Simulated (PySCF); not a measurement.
**C5H9OP: density, localisation and related maps**

Input file:

```
{"job": {"kind": "uv", "xc": "wB97X-D", "basis": "def2-SVPD", "nstates": 8, "ntriplets": 3}, "charge": 0, "multiplicity": 1}
C      2.675582     0.647210     0.772685
C      1.435727     0.720385     0.320049
P      0.847572    -0.606594    -0.764419
O      1.858303    -1.619665    -1.069970
C     -0.630970    -1.312316     0.001041
C     -1.808087    -0.726281     0.172507
C     -2.145403     0.664588    -0.229609
H      3.300179    -0.181548     0.476721
H      3.110013     1.384795     1.428409
H      0.762306     1.521558     0.583606
H      0.390859     0.077791    -1.893460
H     -0.454444    -2.332064     0.322764
H     -2.612540    -1.281317     0.642496
H     -2.434832     1.244362     0.647231
H     -2.997596     0.659068    -0.909493
H     -1.304269     1.148971    -0.716729
```

Command:

```sh
OMP_NUM_THREADS=1 python probes_run.py task.json out
```

Geometry: GFN2-xTB.

Level of theory: PySCF 2.14.0, wB97X-D/def2-SVPD, SCF density, gas phase.

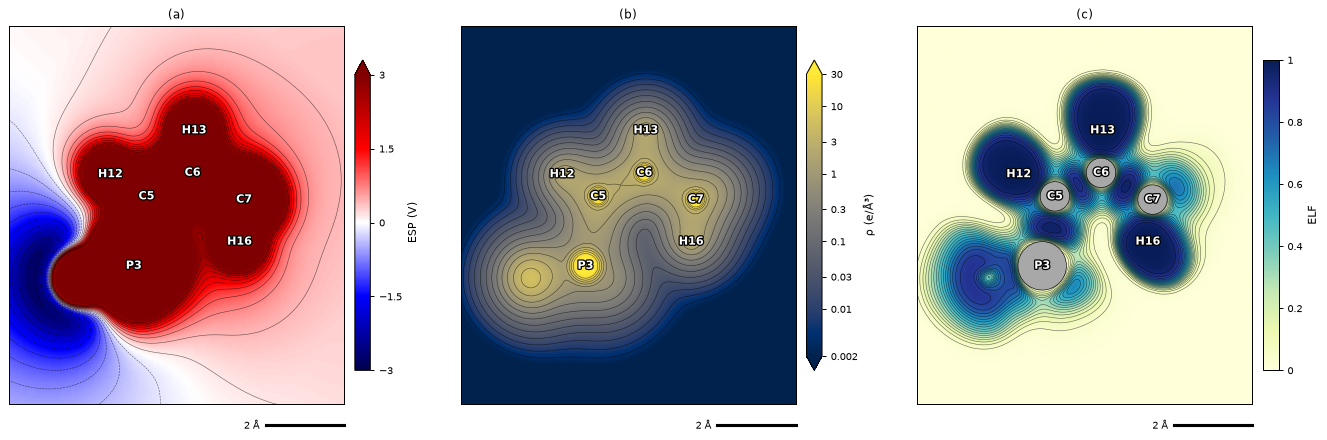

Figure 1. (a) molecular electrostatic potential; (b) electron density; (c) ELF on the plane of atoms C5, C6 and C7. Grey discs cover the atomic cores in the ELF map.

Describe what can be read from this map.

Answer.
- Atoms in the plane: P, C and H.
- C–C (1.33 Å): ρ is about 2.3 e/Å³ halfway; the ELF peaks at about 0.90 between the atoms (a short, multiple covalent bond).
- C–P (1.81 Å): ρ at the midpoint is about 1.2 e/Å³; the ELF peaks at about 0.95 between the atoms: a covalent bond.
- C–H (1.08 Å): ρ is about 2 e/Å³ halfway; the ELF climbs to about 1 towards the hydrogen, as it does in any bond to H (a covalent bond by its length).
- C–C (1.49 Å): ρ at the midpoint is about 1.8 e/Å³; the ELF peaks at about 0.95 between the atoms: a covalent bond.
- The ELF also peaks beside O4, away from the bonds: lone-pair regions.
- In this plane, outside the dense part of the molecule, the potential is most negative (−2.8 V) near O4, which lies off the plane.

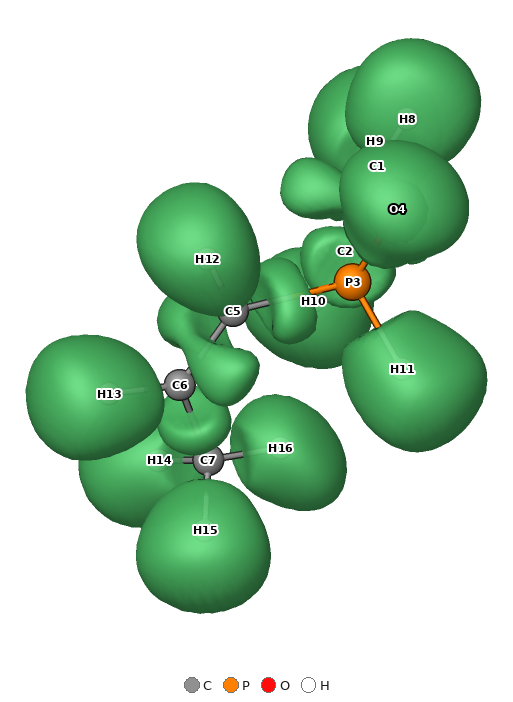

Figure 2. Isosurface of the ELF at 0.75 (green), seen at an oblique angle. Only the valence region is drawn (cores and ρ < 0.01 e/Å³ removed).

Where are the electrons localised?

Answer. The surface consists of three regions between bonded C–C atoms (shared pairs), two regions between bonded C–P atoms (shared pairs), nine regions around hydrogen nuclei and one region on O in which the atom's valence shell and bonds are merged.


C–C (1.32 Å): the ELF peaks at about 0.95 between the atoms; a multiple bond. P–O (1.46 Å): the ELF peaks at about 0.85 between the atoms: a polar covalent bond.

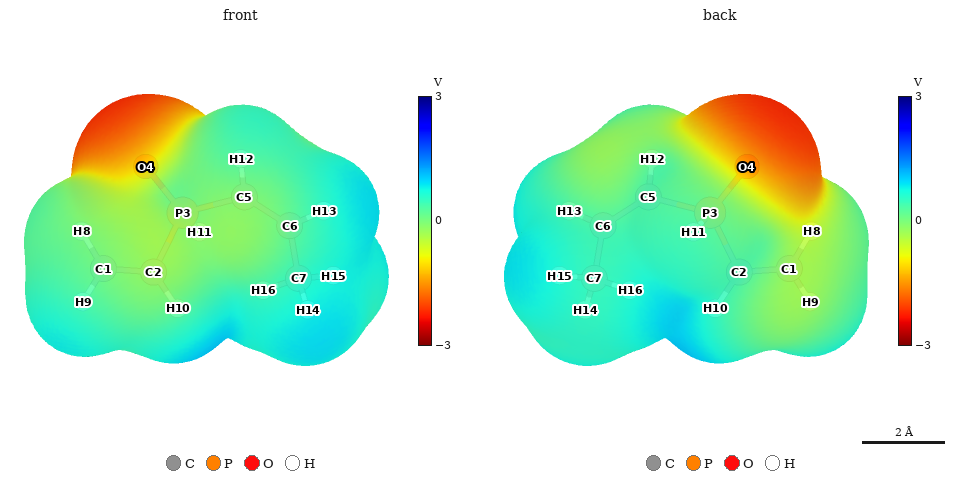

Figure 3. The electrostatic potential painted on the density surface at 0.001 e/bohr³, seen from the front and from behind; red is negative and blue positive.

Describe the electrostatic potential map.

Answer. The most negative region (about −2.2 V) lies over O4, the most positive (about +1.0 V) over H10 and H16. O4 is a likely acceptor of a hydrogen bond.

Run time: the TDDFT wB97X-D/def2-SVPD run behind this (16 atoms in its input) needed 2 min of wall time on one thread (processor not recorded).
